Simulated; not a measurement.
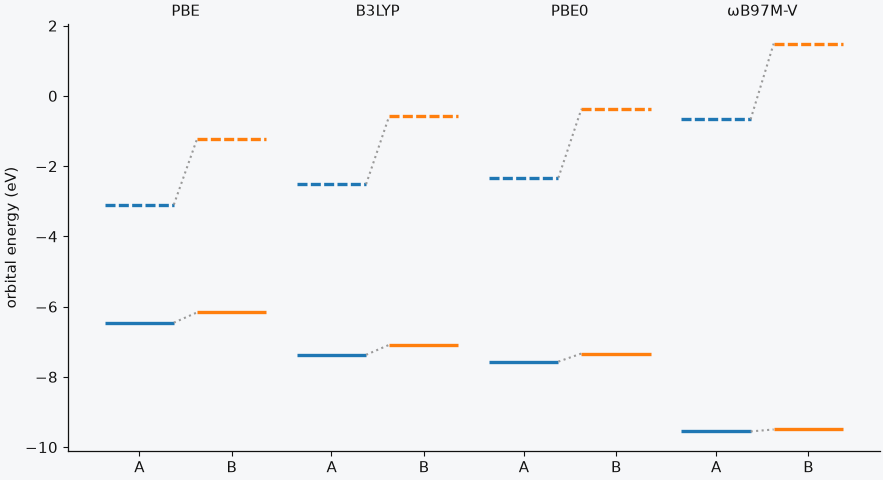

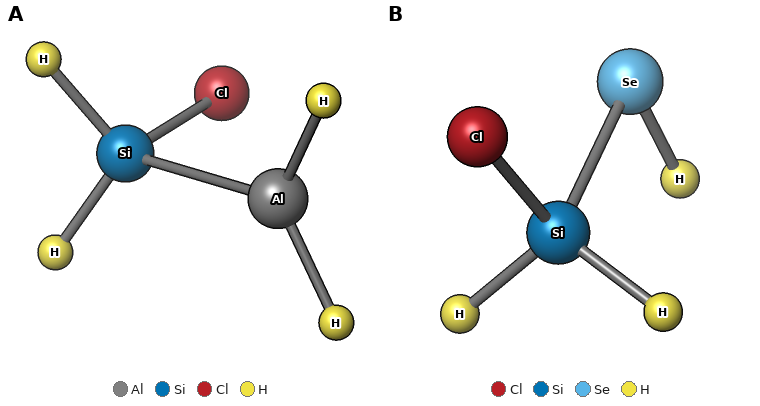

One change: A, AlSiH₄Cl (SMILES [AlH2][SiH2]Cl), becomes B, SiH₃SeCl (SMILES Cl[SiH2][SeH]). AlH₂ on Si is replaced by SeH. HOMO (solid) and LUMO (dashed) computed in def2-TZVPP at PBE0-D4/def2-TZVP geometries, both minima by their frequencies, gas phase. Empty levels above zero depend strongly on the basis.

Question: What does the change do to HOMO and LUMO?

Answer: PBE: the HOMO rises by 0.29 eV, the LUMO rises by 1.86 eV, and the separation goes from 3.36 to 4.93 eV. B3LYP: the HOMO rises by 0.28 eV, the LUMO rises by 1.94 eV, and the separation goes from 4.86 to 6.51 eV. PBE0: the HOMO rises by 0.23 eV, the LUMO rises by 1.96 eV, and the separation goes from 5.23 to 6.96 eV. ωB97M-V: the HOMO rises by 0.06 eV, the LUMO rises by 2.16 eV, and the separation goes from 8.89 to 10.99 eV.

Question: Do the functionals agree on the effect?

Answer: They agree on the direction for both levels; the HOMO shift lies between 0.06 and 0.29 eV and the LUMO shift between 1.86 and 2.16 eV, while the separations themselves differ by up to 6.1 eV between functionals.
